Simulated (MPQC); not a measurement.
**Xalpha/cc-pVDZ run of SCl2O2 (sulfuryl chloride)**

What is the vertical ionisation energy of SCl2O2 (sulfuryl chloride) at Xalpha/cc-pVDZ? 

The results are computed with MPQC 2.3.1.

8 further runs of the same task are left out: 2 that didn't finish, 6 set aside as unsound or not needed.

### Step 1. The structure to begin with

The species is SCl2O2 (5 atoms), meant as a singlet with charge 0. As SMILES, `O=S(=O)(Cl)Cl`. The shape is that of a PBE0-D4/def2-TZVP optimisation.

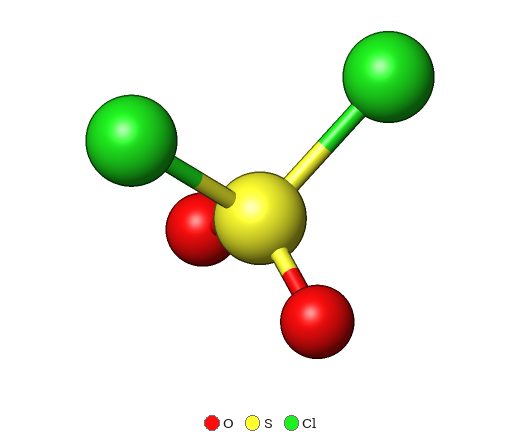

The structure, seen from a chosen angle (oxygen red, sulfur yellow, chlorine green).

### Step 2. The energy at Xalpha/cc-pVDZ

input.in

```
% Cl2O2S
molecule<Molecule>: (
  symmetry = auto
  unit = bohr
  { atoms geometry } = {
    O  [ 1.63669180     0.56748476    -2.35573259 ]
    S  [ -0.12944624     0.23961727    -0.37378783 ]
    O  [ -2.61103459     1.23531397    -0.45542400 ]
    Cl [ -0.39608660    -3.48692265     0.33996173 ]
    Cl [ 1.49987563     1.44450665     2.84517165 ]
  }
)
basis<GaussianBasisSet>: (
  name = "cc-pVDZ"
  molecule = $:molecule
  basisdir = "."
  puream = yes
)
mpqc: (
  checkpoint = no
  savestate = no
  restart = no
  do_energy = yes
  do_gradient = no
  optimize = no
  mole<CLKS>: (
    molecule = $:molecule
    basis = $:basis
    total_charge = 0
    memory = 1000000000
    print_evals = yes
    print_npa = yes
    maxiter = 100
    functional<StdDenFunctional>: ( name = "XALPHA" )
    guess_wavefunction<CLHF>: (
      molecule = $:molecule
      total_charge = 0
      memory = 1000000000
      value_accuracy = 1e-3
      basis<GaussianBasisSet>: (
        name = "STO-3G"
        molecule = $:molecule
      )
    )
  )
)
```

The basis set cc-pVDZ is read from a file made from the Basis Set Exchange's data (not shown).

Launch:

```bash
$ mpqc input.in > input.out
```

The log of the run:

```text
MPQC: Massively Parallel Quantum Chemistry
[...]
      CLSCF::init: total charge = 0
[...]
      nbasis = 37
[...]
      iter     1 energy = -1448.1361669939 delta = 4.42303e-01
[...]
  Integrated electron density error = -0.000607762290
  iter     1 energy = -1461.9656083424 delta = 2.12571e-01
  Integrated electron density error = -0.001686229637
  iter     2 energy = -1462.1249294549 delta = 1.00331e-01
[...]
  Integrated electron density error = 0.000019348238
  iter    10 energy = -1462.9927080653 delta = 3.90351e-05
  Integrated electron density error = 0.000019347996
  iter    11 energy = -1462.9927081916 delta = 1.84822e-05
  Integrated electron density error = 0.000019348543
  iter    12 energy = -1462.9927082023 delta = 5.44091e-06
  Integrated electron density error = 0.000019348493
  iter    13 energy = -1462.9927082043 delta = 1.92188e-06
[...]
  LUMO is    34   A =  -0.110477
  total scf energy = -1462.9927082043
Value of the MolecularEnergy: -1462.9927082043
[...]
        symmetry = c1
[...]
```

It took 98 s on 1 thread of AMD EPYC 9R45 (Zen 5), shared host; peak memory 0.5 GiB.

### Step 3. The doublet cation, same level

mol.in

```
% Cl2O2S
molecule<Molecule>: (
    symmetry = auto
    unit = bohr
    { atoms geometry } = {
        O  [ 1.63669180   0.56748476  -2.35573259 ]
        S  [ -0.12944624   0.23961727  -0.37378783 ]
        O  [ -2.61103459   1.23531397  -0.45542400 ]
        Cl [ -0.39608660  -3.48692265   0.33996173 ]
        Cl [ 1.49987563   1.44450665   2.84517165 ]
    }
)
basis<GaussianBasisSet>: (
    name = "cc-pVDZ"
    molecule = $:molecule
    basisdir = "."
    puream = yes
)
mpqc: (
    checkpoint = no
    savestate = no
    restart = no
    do_energy = yes
    do_gradient = no
    optimize = no
    mole<UKS>: (
        molecule = $:molecule
        basis = $:basis
        total_charge = 1
        multiplicity = 2
        memory = 1000000000
        print_evals = yes
        print_npa = yes
        maxiter = 100
        functional<StdDenFunctional>: ( name = "XALPHA" )
        guess_wavefunction<UHF>: (
            molecule = $:molecule
            total_charge = 1
            multiplicity = 2
            memory = 1000000000
            value_accuracy = 1e-3
            basis<GaussianBasisSet>: (
                name = "STO-3G"
                molecule = $:molecule
            )
        )
    )
)
```

The basis set cc-pVDZ is read from a file made from the Basis Set Exchange's data (not shown).

Launch:

```bash
$ mpqc -o mol.out mol.in
```

The log of the run:

```text
MPQC: Massively Parallel Quantum Chemistry
[...]
      USCF::init: total charge = 1
[...]
      iter     1 energy = -1446.7734182204 delta = 4.34705e-01
[...]
  Integrated electron density error = -0.000587472914
  iter     1 energy = -1461.6283050359 delta = 2.08942e-01
  Integrated electron density error = -0.001113165993
  iter     2 energy = -1462.3527495423 delta = 7.39532e-02
[...]
  Integrated electron density error = 0.000014467315
  iter    26 energy = -1462.6059843655 delta = 2.82181e-06
  Integrated electron density error = 0.000014467533
  iter    27 energy = -1462.6059843716 delta = 1.98111e-06
  Integrated electron density error = 0.000014467699
  iter    28 energy = -1462.6059843750 delta = 1.28786e-06
  Integrated electron density error = 0.000014467860
  iter    29 energy = -1462.6059843767 delta = 1.03748e-06
[...]
  <S^2>      = 0.753249
  total scf energy = -1462.6059843767
Value of the MolecularEnergy: -1462.6059843767
[...]
        symmetry = c1
[...]
        nbasis = 82
[...]
      nalpha = 33
      nbeta = 32
[...]
```

It took 3 min on 1 thread of AMD EPYC 9R45 (Zen 5), shared host; peak memory 0.51 GiB.

### Step 4. Summary of results

Level: Xalpha/cc-pVDZ.

```
                                          quantity           value
                      singlet SCl2O2: total energy  -1462.99271 Eh
                       singlet SCl2O2: HOMO energy        -7.23 eV
                       singlet SCl2O2: LUMO energy        -3.01 eV
                     singlet SCl2O2: HOMO–LUMO gap         4.22 eV
                      doublet cation: total energy  -1462.60598 Eh
                              doublet cation: ⟨S²⟩           0.753
vertical ionisation energy (to the doublet cation)       10.523 eV
```

**Reading.** Removing an electron at fixed nuclei costs 10.52 eV (1015 kJ/mol). The negative HOMO energy of the first species, 7.23 eV, lies 3.29 eV below that difference.
